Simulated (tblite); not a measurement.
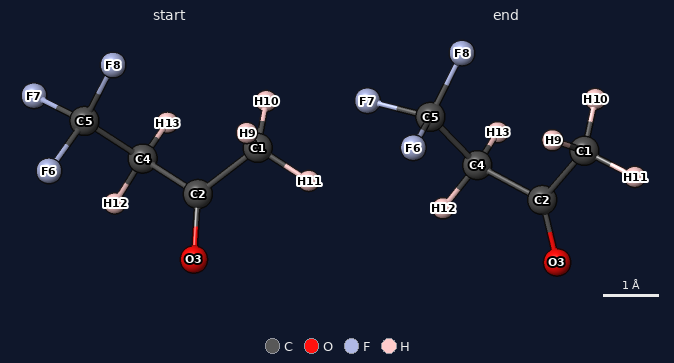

The structure of C4H5F3O before (left) and after (right) a relaxation, at one scale.

Style: ball-and-stick. Shown at a tilt.

Theory: tblite 0.8.0, GFN2-xTB geometry optimisation, gas phase. 

What changed between the two?

The energy falls by 40.9 kJ/mol in 109 geometry steps. The largest move after the best rigid fit is that of O3, 0.83 Å. Largest moves by element: O 0.83 Å, F 0.75 Å, H 0.59 Å, C 0.28 Å. Among the contacts that change: C5–F6 1.391 → 1.340 Å, C5–F7 1.379 → 1.341 Å, C2–O3 1.236 → 1.199 Å, C2–C4 1.502 → 1.537 Å. Among the angles between lasting bonds that change: H9–C1–H10 113.6° → 107.8°, F7–C5–F8 111.6° → 106.1°, C4–C5–F7 106.1° → 111.3°. Groups turn about C2–C4 by about 35°, C1–C2 by about 25°.

Timing: the GFN2-xTB geometry optimisation behind this (13 atoms in its input) took 0.4 s of wall time on one thread of Arm Neoverse V2, with a peak memory of 0.18 GiB. The host was shared with other jobs.
